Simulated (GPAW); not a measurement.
**Geometry relaxation, with input and output: CH$_{4}$Be**

CH$_{4}$Be, computed with optPBE-vdW/plane waves, scalar-relativistic datasets (GPAW 26.7.0).

The geometry comes from this level: GFN2-xTB.

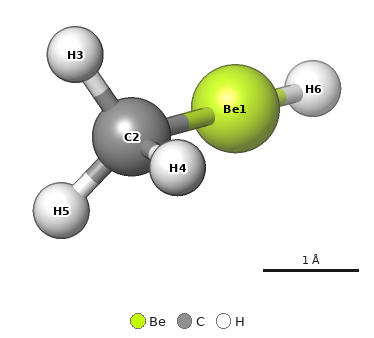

Figure 1. The structure as given in the input (ball-and-stick view, seen at a tilt; atoms are numbered from 1 in the order of the input). Sticks mark near contacts. Bond lengths as drawn: Be–C 1.73 Å, Be–H 1.28 Å and C–H 1.09 Å.

## Input file (molecule.py)
```python
from ase.io import read, write
from ase.optimize import GPMin
from gpaw import GPAW, PW

# Atomic positions
atoms = read("molecule.xyz")
atoms.center(vacuum=3.5)

# DFT calculator
calc = GPAW(mode=PW(450),
            xc={"name": "optPBE-vdW", "backend": "libvdwxc"},
            eigensolver="rmm-diis",
            maxiter=100,
            symmetry="off",
            txt="molecule.txt")
atoms.calc = calc

opt = GPMin(atoms, trajectory="molecule.traj")
converged = opt.run(fmax=0.01, steps=40)
print("Converged:", converged)
print(f"Final energy            {atoms.get_potential_energy():.5f} eV")
print(f"r(C1-Be0)               {atoms.get_distance(1, 0):.4f} Ang")
print(f"r(H2-C1): {atoms.get_distance(2, 1):.4f} Ang")
write("relaxed.xyz", atoms)
```

## File molecule.xyz
```
6

Be    -0.008130     0.005930    -1.161750
C      0.001650     0.000210     0.563950
H     -0.430450     0.891450     1.022720
H      0.998090    -0.072360     1.005040
H     -0.550560    -0.828180     1.012550
H     -0.010600     0.002940    -2.442520
```

Launched with:
```bash
python molecule.py > molecule.log
```

## Log
```
Step     Time          Energy          fmax
GPMin:    0 00:00:00      -31.899027        1.684905
GPMin:    1 00:00:48      -31.904875        1.385789
GPMin:    2 00:01:23      -31.956295        0.167716
GPMin:    3 00:01:48      -31.959348        0.243791
GPMin:    4 00:01:57      -31.959554        0.266313
GPMin:    5 00:02:10      -31.960597        0.024136
GPMin:    6 00:02:21      -31.960628        0.004716
Converged: True
Final energy            -31.96063 eV
r(C1-Be0)               1.6801 Ang
r(H2-C1): 1.1031 Ang
```

## Trajectory as extended XYZ (Å, eV, eV/Å), 7 frames, from step=0 to step=6
```
6
Properties=species:S:1:pos:R:3:forces:R:3 step=0 energy=-31.89903
Be    4.0424    4.3341    4.7808    0.0103  -0.0065   1.6849
C     4.0522    4.3284    6.5065    0.0065  -0.0079  -0.6399
H     3.6201    5.2196    6.9652   -0.2049   0.4141  -0.0284
H     5.0487    4.2558    6.9476    0.4465  -0.0306  -0.0385
H     3.5000    3.5000    6.9551   -0.2551  -0.3731  -0.0339
H     4.0400    4.3311    3.5000   -0.0056   0.0028  -0.9437
6
Properties=species:S:1:pos:R:3:forces:R:3 step=1 energy=-31.90487
Be    4.0430    4.3337    4.8554   -0.0018  -0.0046  -1.3858
C     4.0521    4.3284    6.5123    0.0250  -0.0212   0.8690
H     3.6069    5.2462    6.9601    0.1165  -0.2442  -0.1679
H     5.0785    4.2537    6.9423   -0.2989   0.0229  -0.1702
H     3.4832    3.4754    6.9500    0.1575   0.2409  -0.1690
H     4.0394    4.3315    3.4351   -0.0001   0.0051   1.0246
6
Properties=species:S:1:pos:R:3:forces:R:3 step=2 energy=-31.95629
Be    4.0429    4.3335    4.8218    0.0047  -0.0059   0.0958
C     4.0530    4.3276    6.5167   -0.0374   0.0339  -0.1290
H     3.6113    5.2371    6.9574   -0.0188   0.0369  -0.0606
H     5.0670    4.2546    6.9395    0.0941  -0.0076  -0.0319
H     3.4892    3.4846    6.9472   -0.0418  -0.0630  -0.0414
H     4.0395    4.3316    3.4726   -0.0030   0.0044   0.1676
6
Properties=species:S:1:pos:R:3:forces:R:3 step=3 energy=-31.95935
Be    4.0439    4.3323    4.8405    0.0010  -0.0016  -0.1107
C     4.0546    4.3256    6.5114   -0.1340   0.1493   0.1386
H     3.6081    5.2428    6.9419    0.0491  -0.0950  -0.0538
H     5.0711    4.2546    6.9241    0.1016  -0.0144   0.0487
H     3.4860    3.4809    6.9318   -0.0168  -0.0430   0.0210
H     4.0390    4.3324    3.5055   -0.0031   0.0034  -0.0433
6
Properties=species:S:1:pos:R:3:forces:R:3 step=4 energy=-31.95955
Be    4.0439    4.3323    4.8378   -0.0041   0.0039  -0.0520
C     4.0501    4.3304    6.5156    0.1783  -0.1930  -0.0436
H     3.6102    5.2386    6.9415   -0.0958   0.1897   0.0947
H     5.0733    4.2542    6.9271   -0.0615   0.0111  -0.0213
H     3.4862    3.4805    6.9338   -0.0198  -0.0122   0.0128
H     4.0389    4.3325    3.4993    0.0009  -0.0007   0.0103
6
Properties=species:S:1:pos:R:3:forces:R:3 step=5 energy=-31.96060
Be    4.0437    4.3325    4.8347    0.0002  -0.0006   0.0147
C     4.0526    4.3278    6.5152    0.0027  -0.0046   0.0194
H     3.6084    5.2424    6.9444    0.0077  -0.0167  -0.0120
H     5.0736    4.2543    6.9282   -0.0231   0.0012  -0.0068
H     3.4853    3.4793    6.9355    0.0121   0.0175  -0.0083
H     4.0389    4.3324    3.4973   -0.0016   0.0019  -0.0061
6
Properties=species:S:1:pos:R:3:forces:R:3 step=6 energy=-31.96063
Be    4.0438    4.3325    4.8352    0.0003  -0.0008   0.0001
C     4.0527    4.3277    6.5153    0.0007  -0.0003   0.0032
H     3.6086    5.2419    6.9440   -0.0001  -0.0010  -0.0046
H     5.0730    4.2543    6.9281   -0.0012  -0.0004   0.0017
H     3.4856    3.4798    6.9352   -0.0002  -0.0007   0.0005
H     4.0389    4.3325    3.4975   -0.0016   0.0019  -0.0002
```

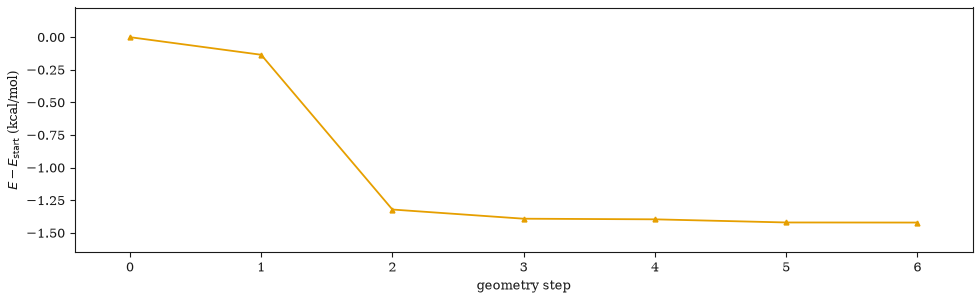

Figure 2. Progress of the relaxation, step by step (steps are counted from 0).

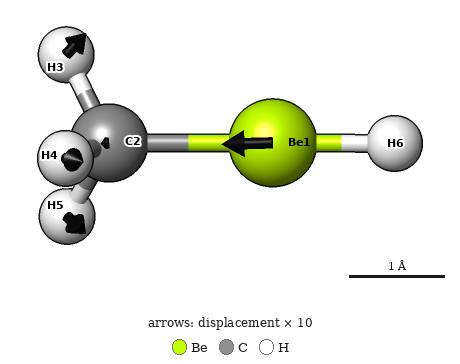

Figure 3. The starting structure with the displacements as black arrows, magnified 10 times (ball-and-stick view, seen on its broad side). The two geometries are laid on each other by the best rigid fit. Over 6 geometry steps the energy falls by 1.42 kcal/mol. The largest force component goes from 1.7 to 0.0046 eV/Å. The atom that moves furthest after the best rigid fit is Be1 (0.054 Å). Largest moves by element: Be 0.054 Å, H 0.033 Å, C 0.009 Å. Distances before and after: Be1–H6 1.281 → 1.338 Å, Be1–C2 1.726 → 1.680 Å, C2–H3 1.092 → 1.103 Å. Among the angles that change: H3–C2–H4 104.2° → 106.4°. (Atoms are counted from 1 in the order of the input.)

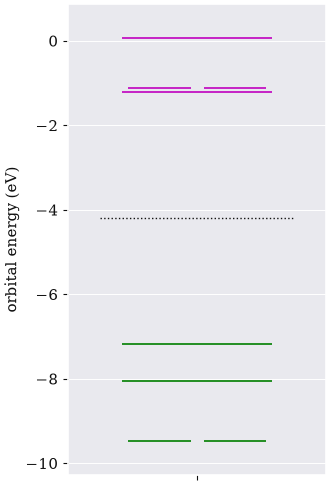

Figure 4. Orbital energies near the frontier; the dotted line parts filled from empty levels, and levels within 0.02 eV of each other stand side by side. Highest filled −7.19 eV, lowest empty −1.22 eV, 5.97 eV apart.

## Summary

| quantity | value |
| --- | --- |
| outcome | converged |
| energy relative to the program's reference atoms | −31.9606 eV |
| largest force | 0.005 eV/Å |
| HOMO | −7.19 eV |
| LUMO | −1.22 eV |
| dipole moment | 0.59 D |
| hardware | 1 thread of Arm Neoverse V2, 24 GiB of memory available, shared host |
| wall time | 2.7 min |
| peak memory | 0.47 GiB |

## Notes

Settings chosen away from the usual ones: solver set to rmm-diis.
